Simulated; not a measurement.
# A thicker film of Li2S (111) from two thinner ones

In a field along its normal an insulating film takes a dipole p. Written as a length, p/(ε₀AE), it should grow by 1 − 1/ε for each ångström added.

Set-up. Plane waves with PAW datasets (the program's set soft_2), PBE; antifluorite films relaxed at a bulk in-plane lattice constant near the measured one, then held in weak fields of both signs with a dipole correction (A is the cell's area, E the outer field).

```
    run  distance between the outer atoms (Å)  p/(ε₀AE) (Å)
2 units                                 4.607         5.497
3 units                                 7.899         7.943
5 units                                14.480             ?
```

**Question.** What value belongs in the row marked “?”, and how far can the other rows tell?

Two rows fix a line: slope = (7.943 − 5.497) / (7.899 − 4.607) = 0.7430, intercept 2.0740. That slope means ε = 1/(1 − 0.7430) = 3.89. At 14.480 it gives 0.7430 × 14.480 + 2.0740 = 12.833 Å, beyond the rows fitted. Rounding of the rows alone allows about ±0.004 Å there; two rows can't show whether the line holds.

The run itself gives 12.822 Å: a miss of −0.011 Å, or 0.1 % of the value. The length is met to within 1 %, though ε is more sensitive than the length: the two thickest films give ε = 3.87.

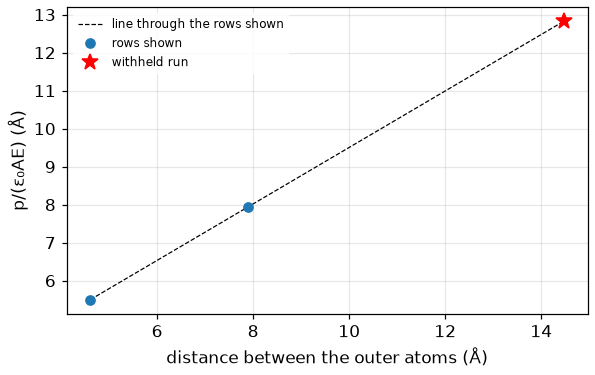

The fit and the withheld run.

**Limits.** This is the electronic response alone. A unit is one step of the cut along the normal (a plane, a pair of planes or a cell), and the layers relax along it, away from their bulk spacing where the functional's lattice constant differs from the one held.

Measured cost of this study's runs, whether or not they are used above (Li2S), all on 4 threads of Arm Neoverse V2, shared host:

| run | level | atoms | k-mesh | cutoff | runs | wall time |
| --- | --- | --- | --- | --- | --- | --- |
| relaxation of atoms | PBE | 6 | 6×6×1 | 420 eV | 3 | 3 to 6.4 s each |
| SCF | PBE | 6 | 6×6×1 | 420 eV | 2 | 1.5 to 1.6 s each |
| relaxation of atoms | PBE | 9 | 6×6×1 | 420 eV | 3 | 4.5 to 11 s each |
| SCF | PBE | 9 | 6×6×1 | 420 eV | 2 | 2.5 s each |
| relaxation of atoms and DOS | PBE | 15 | 6×6×1 | 420 eV | 1 | 23 s |
| SCF | PBE | 15 | 6×6×1 | 420 eV | 2 | 5.4 to 5.5 s each |
| relaxation of atoms | PBE | 15 | 6×6×1 | 420 eV | 2 | 9.5 s each |
| SCF and bands | PBE | 3 | 8×8×8 | 420 eV | 1 | 0.68 s |
| align-bands (post-processing) | PBE | 15 | – | – | 2 | 0.05 to 0.06 s each |
| SCF | HSE06 | 3 | 6×6×6 | 420 eV | 1 | 3.8 s |

[Logs are printed without paths, hosts, clocks, repeated set-up lines and the standing remarks that a program may print on its own settings, such as how far it seeks lower states.]
